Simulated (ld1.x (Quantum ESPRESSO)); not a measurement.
**Nd: generating and testing a TM potential**

Aim: build the potential from the settings below, then test how well it stands in for the atom: other configurations, scattering, ghost states and the plane-wave cutoff that it needs.

The numbers are computed with ld1.x (Quantum ESPRESSO) 7.5 (PBEsol, scalar-relativistic, spin-unpolarised reference atom).

### Step 1. Settings

The settings as typed:

```
element                 : neodymium (Nd, Z = 60)
type                    : norm-conserving Troullier–Martins (Kleinman–Bylander form)
frozen core             : [Xe]
valence charge          : 6
reference configuration : 4f4 5d0 6s1.5 6p0 (charge +0.5)
partial waves           : 6s (bound): rc 3.35 bohr; 6p (bound, empty): rc 4.20 bohr; 5d (bound, empty): rc 2.35 bohr; 4f (bound): rc 0.95 bohr
local potential         : the f channel
core correction         : not asked for
```

### Step 2. Generation

Input file Nd.in:

```
 &input
   title='Nd', zed=60., rel=1, dft='PBESOL', iswitch=3,
   config='[Xe] 4f4 5d0 6s1.5 6p0',
   nld=4, rlderiv=4.55, eminld=-2.0, emaxld=5.0, deld=0.02
 /
 &inputp
   pseudotype=2, tm=.true., lloc=3,
   nlcc=.false.,
   file_pseudopw='Nd.UPF', file_wfcaegen='ae.wfc', file_wfcncgen='nc.wfc', file_beta='beta', file_chi='chi'
 /
4
6S  1  0   1.50   0.00  3.35  3.35  0.0
6P  2  1   0.00   0.00  4.20  4.20  0.0
5D  3  2   0.00   0.00  2.35  2.35  0.0
4F  4  3   4.00   0.00  0.95  0.95  0.0
 &test
   configts(1)='4f4 5d0 6s1.5 6p0'
 /
```

Command:

```sh
$ ld1.x < Nd.in > Nd.out
```

What the program wrote to Nd.out (without the banner and most projector matrices):

```text
     Program LD1 v.7.5
     --------------------------- All-electron run ----------------------------

     Nd
     scalar relativistic calculation

     atomic number is 60.00
     dft =PBESOL   lsd =0 sic =0 latt =0  beta=0.20 tr2=1.0E-14
     Exchange-correlation= PBESOL
                           (   1   4  10   8   0   0   0)
     mesh =1257 r(mesh) = 100.04854 a.u. xmin = -7.00 dx = 0.01250
     1 Ry =  13.60569312 eV, c = 137.03599908

     n l     nl                  e(Ry)          e(Ha)          e(eV)
     1 0     1S 1( 2.00)     -3188.9151     -1594.4575    -43387.3997
     2 0     2S 1( 2.00)      -515.9810      -257.9905     -7020.2791
     2 1     2P 1( 6.00)      -461.3294      -230.6647     -6276.7067
     3 0     3S 1( 2.00)      -112.0880       -56.0440     -1525.0350
     3 1     3P 1( 6.00)       -94.8552       -47.4276     -1290.5708
     4 0     4S 1( 2.00)       -22.4389       -11.2195      -305.2972
     4 1     4P 1( 6.00)       -16.7946        -8.3973      -228.5018
     3 2     3D 1(10.00)       -70.9386       -35.4693      -965.1695
     5 0     5S 1( 2.00)        -3.1855        -1.5927       -43.3405
     5 1     5P 1( 6.00)        -1.8335        -0.9167       -24.9455
     4 2     4D 1(10.00)        -8.7742        -4.3871      -119.3792
     4 3     4F 1( 4.00)        -0.3382        -0.1691        -4.6018
     5 2     5D 1( 0.00)        -0.3319        -0.1659        -4.5152
     6 0     6S 1( 1.50)        -0.4262        -0.2131        -5.7993
     6 1     6P 1( 0.00)        -0.2313        -0.1156        -3.1469

     final scf error:  3.3E-15 reached in  33 iterations

     Etot =  -19240.769850 Ry,   -9620.384925 Ha, -261784.010034 eV

     Ekin =   20477.920136 Ry,   10238.960068 Ha,  278616.297163 eV
     Encl =  -46727.200961 Ry,  -23363.600480 Ha, -635755.956769 eV
     Eh   =    7445.566021 Ry,    3722.783010 Ha,  101302.086403 eV
     Exc  =    -437.055046 Ry,    -218.527523 Ha,   -5946.436831 eV

     normalization and overlap integrals

     s(1S/1S) =  1.000000  <r> =   0.0236  <r2> =    0.0008  r(max) =   0.0151
     s(2S/2S) =  1.000000  <r> =   0.1010  <r2> =    0.0120  r(max) =   0.0857
     s(2P/2P) =  1.000000  <r> =   0.0888  <r2> =    0.0096  r(max) =   0.0693
     s(3S/3S) =  1.000000  <r> =   0.2664  <r2> =    0.0811  r(max) =   0.2449
     s(3P/3P) =  1.000000  <r> =   0.2646  <r2> =    0.0811  r(max) =   0.2389
     s(4S/4S) =  1.000000  <r> =   0.6074  <r2> =    0.4164  r(max) =   0.5659
     s(4P/4P) =  1.000000  <r> =   0.6434  <r2> =    0.4707  r(max) =   0.5875
     s(3D/3D) =  1.000000  <r> =   0.2418  <r2> =    0.0688  r(max) =   0.1956
     s(5S/5S) =  1.000000  <r> =   1.4722  <r2> =    2.4388  r(max) =   1.3240
     s(5P/5P) =  1.000000  <r> =   1.7270  <r2> =    3.3904  r(max) =   1.5003
     s(4D/4D) =  1.000000  <r> =   0.7073  <r2> =    0.5808  r(max) =   0.6176
     s(4F/4F) =  1.000000  <r> =   1.1170  <r2> =    1.7647  r(max) =   0.6657
     s(5D/5D) =  1.000000  <r> =   3.0507  <r2> =   11.2667  r(max) =   2.2104
     s(6S/6S) =  1.000000  <r> =   4.1923  <r2> =   19.7920  r(max) =   3.6443
     s(6P/6P) =  1.000000  <r> =   5.4499  <r2> =   33.5699  r(max) =   4.6793

     ------------------------ End of All-electron run ------------------------

     --------------------- Generating NC pseudopotential ---------------------

      Generating local pot.: lloc=3, matching radius rcloc =   0.9500

      Wfc   6S  rcut= 3.339  Using Troullier-Martins method

      Wfc   6P  rcut= 4.181  Using Troullier-Martins method

      Wfc   5D  rcut= 2.353  Using Troullier-Martins method

     ------------------- End of pseudopotential generation -------------------

     [... the all-electron block is printed once more ...]


     Computing logarithmic derivative in   4.53545
     Message from routine run_pseudo:
     Warning: convergence not achieved
     Computing logarithmic derivative in   4.53545
     Computing the partial wave expansion
     R is outside the sphere for l=    0 j= 0.00
     R is outside the sphere for l=    1 j= 0.00
     R is outside the sphere for l=    2 j= 0.00
       no projector for channel:   3

     ---------------------- Testing the pseudopotential ----------------------

     Nd
     scalar relativistic calculation

     atomic number is 60.00   valence charge is  6.00
     dft =PBESOL   lsd =0 sic =0 latt =0  beta=0.20 tr2=1.0E-14
     mesh =1257 r(mesh) = 100.04854 xmin = -7.00 dx = 0.01250

     n l     nl             e AE (Ry)        e PS (Ry)    De AE-PS (Ry)
     4 3     4F   1( 4.00)       -0.33823       -0.33803       -0.00020
     3 2     5D   1( 0.00)       -0.33186       -0.33186       -0.00000
     1 0     6S   1( 1.50)       -0.42624       -0.42624        0.00000
     2 1     6P   1( 0.00)       -0.23130       -0.23130       -0.00000

     eps = 1.7E-10  iter =201

     Etot =  -19240.769850 Ry,   -9620.384925 Ha, -261784.010034 eV
     Etotps =   -17.893796 Ry,      -8.946898 Ha,    -243.457496 eV

     Ekin =      99.790469 Ry,      49.895235 Ha,    1357.718502 eV
     Encl =    -130.746323 Ry,     -65.373162 Ha,   -1778.894354 eV
     Ehrt =      17.302907 Ry,       8.651454 Ha,     235.418049 eV
     Ecxc =      -4.696942 Ry,      -2.348471 Ha,     -63.905156 eV
     Epseu=       0.456093 Ry,       0.228047 Ha,       6.205462 eV

     ---------------------- End of pseudopotential test ----------------------
```

It took 3.7 s on 1 thread of Neoverse-V1, shared host. (Generation and the later configuration tests together.)

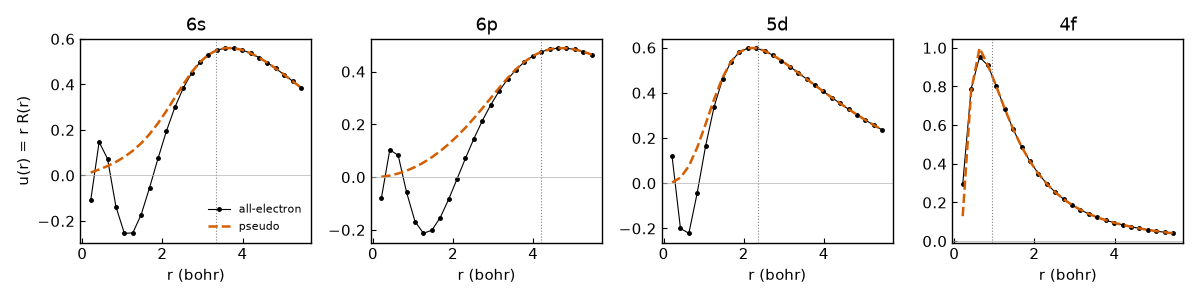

Bound waves of the atom and their pseudo partners (6s, 6p, 5d, 4f), with the matching radii dotted. The curves join 26 sampled radii, too few to resolve the innermost nodes.

[end of part 1 of 2]
